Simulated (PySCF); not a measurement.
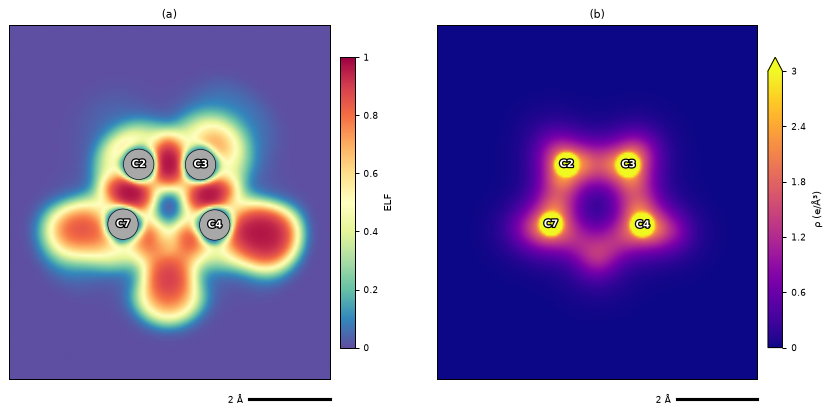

Figure. C$_{4}$H$_{10}$FNSi (SMILES F[C@H]1CCN([SiH3])C1). (a) electron localisation function; (b) total electron density on the plane of atoms C2, C3 and C4. Grey discs cover the atomic cores in the ELF map.

Geometry: GFN2-xTB.

Theory: PySCF 2.14.0, B3LYP/def2-SVPD, SCF density, gas phase.

The calculation's input:

```
{"job": {"kind": "uv", "xc": "B3LYP", "basis": "def2-SVPD", "nstates": 8, "ntriplets": 3}, "charge": 0, "multiplicity": 1}
F     -0.714211    -1.385867     1.720126
C     -1.265493    -0.510756     0.803242
C     -0.752266     0.912434     1.055477
C     -0.068869     1.289584    -0.269436
N      0.350007     0.032648    -0.847501
Si     1.975678    -0.529227    -0.710069
C     -0.766203    -0.851104    -0.610326
H     -2.349049    -0.619274     0.910730
H     -1.549553     1.600642     1.326867
H     -0.022702     0.879187     1.864355
H     -0.797750     1.763750    -0.940315
H      0.773340     1.964045    -0.135218
H      2.023732    -1.695199    -1.589778
H      2.434810    -0.904533     0.634759
H      2.768481     0.599054    -1.197331
H     -1.564911    -0.635768    -1.332208
H     -0.482038    -1.897587    -0.693284
```

Launched as:

```sh
OMP_NUM_THREADS=1 python probes_run.py task.json out
```

### Describe what can be read from this map.

Atoms in the plane: C.
C–C (1.53 Å): ρ is about 1.7 e/Å³ halfway; the ELF peaks at about 0.95 between the atoms (a covalent bond).
The ELF also peaks beside N5, away from the bonds: lone-pair regions.

The TDDFT B3LYP/def2-SVPD run behind this (17 atoms in its input) needed 50 s (wall time) on one thread of Arm Neoverse V2, with a peak memory of 0.85 GiB. The host was shared with other jobs, which can slow a run.
